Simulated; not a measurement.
**CH₂AlF₂ (charge −1): density, localisation and related maps**

```xyz
6

F     0.5450   -2.1221    0.6002
C     0.2582   -1.2276   -0.4035
F     0.5544   -1.9011   -1.5648
Al   -0.3849    0.5028   -0.2297
H    -0.6584    1.3958   -1.5409
H    -0.6708    1.1129    1.2323
```

Geometry: PBE0-D4/def2-TZVPD; the highest occupied orbital lies above zero, a sign that basis and functional describe the outermost electron poorly.

The calculation used RKS PBE0-D4/def2-TZVPPD.

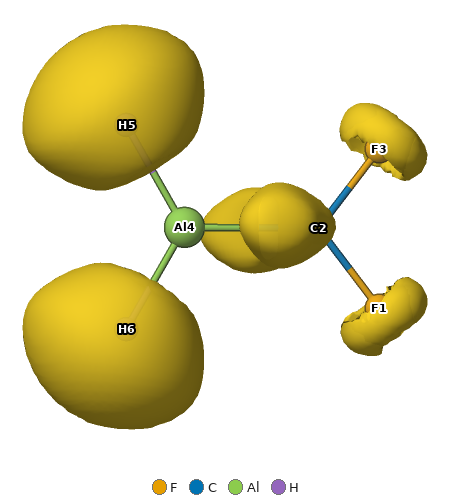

Figure 1. Isosurface of the ELF at 0.85 (yellow), seen at a tilt. Only the valence region is drawn (cores and ρ < 0.01 e/Å³ removed).

**Identify the bonds, lone pairs and shells in this picture.**

The ELF exceeds this value in two regions around hydrogen nuclei, one lobe of the valence shell of C pointing towards Al (polar bonds) and two regions wrapped around F (the valence shell of each). Profiles from the grid: C–F (1.37 Å): the ELF peaks at about 0.85 between the atoms: a shared but strongly polarised pair. C–Al (1.85 Å): the ELF peaks at about 0.95 in the valence shell of C, 0.7 Å from its nucleus, and is about 0.70 at the midpoint.

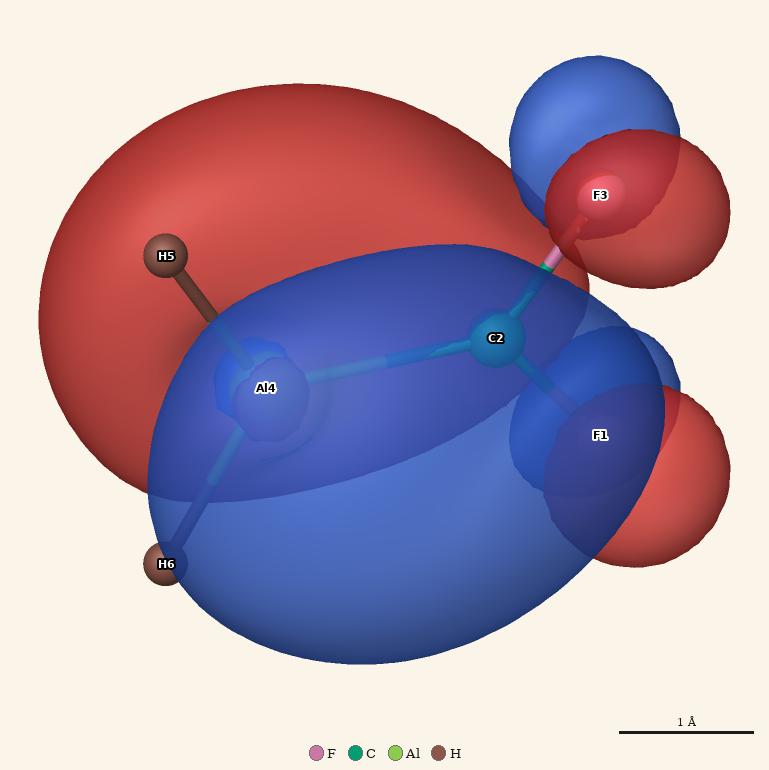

Figure 2. The HOMO at ±0.06 Å⁻³ᐟ² (red and blue are the two phases), seen at a tilt.

**Where does this orbital lie, and at what energy?**

By Hirshfeld shares it lies mainly on C2 (about 40 %), Al4 (about 40 %), F1 (about 10 %) and F3 (about 10 %); it changes sign across the molecular plane (π type); π-bonding across C2–Al4. Its energy is 0.44 eV.

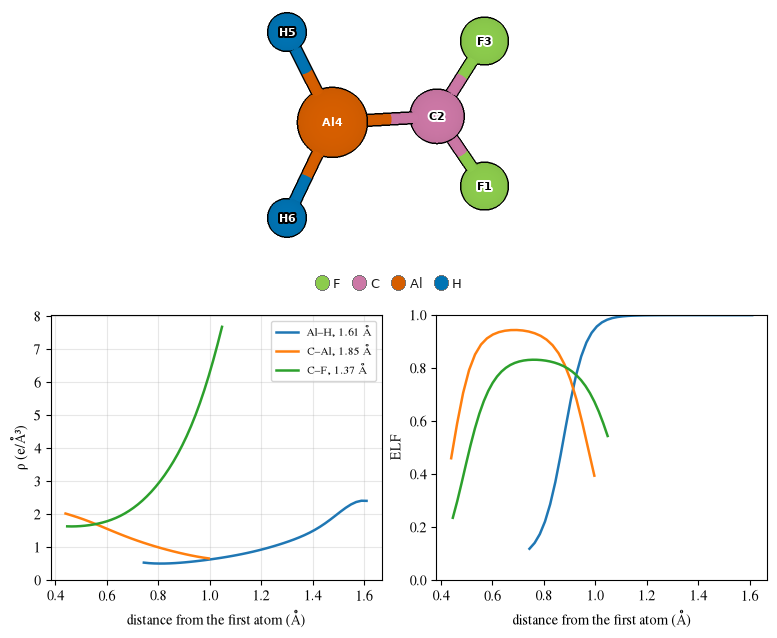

Figure 3. Electron density and electron localisation function along straight lines between neighbouring atoms. The curves leave out the atomic cores. The structure is drawn too.

**What can be read from the curves?**

Al–H (1.61 Å): ρ is about 0.5 e/Å³ halfway; the ELF climbs to about 1 towards the hydrogen.
C–Al (1.85 Å): the density is about 0.75 e/Å³ at the midpoint; the ELF peaks at about 0.95 in the valence shell of C, 0.7 Å from its nucleus, and is about 0.70 at the midpoint.
C–F (1.37 Å): ρ at the midpoint is about 2.1 e/Å³, with its minimum of 1.6 e/Å³ about 0.5 Å from C; the ELF peaks at about 0.85 between the atoms; a shared but strongly polarised pair.

The PBE0-D4/def2-TZVPPD run behind this (6 atoms in its input) took 5.5 s on 2 threads of Arm Neoverse N1. The command was `dft run in.yaml --threads 2 --pin off --events-out ev --progress --plain --max-ram 4352MiB`. The host was shared with other jobs. The program was a development build.
